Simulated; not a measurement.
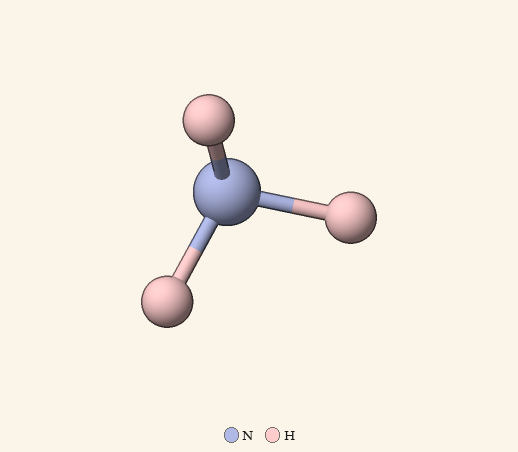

Sticks follow a distance rule. Harmonic vibrations computed with RKS PBE0-D4/def2-TZVP at a stationary point of the same level.

Q: Minimum or transition state?

A: A minimum: no imaginary frequency, and the lowest mode lies at 1031 cm⁻¹.

Q: How many vibrational modes are there, and where do they lie?

A: 6 modes: 1031, 1670, 1670, 3502, 3631, 3631 cm⁻¹.

Cost: the PBE0-D4/def2-TZVP vibrational analysis behind this (4 atoms in its input) took 2.5 s (wall time) on 4 threads of Arm Neoverse V1. The host was shared, so the time is rough. The program was a development build.
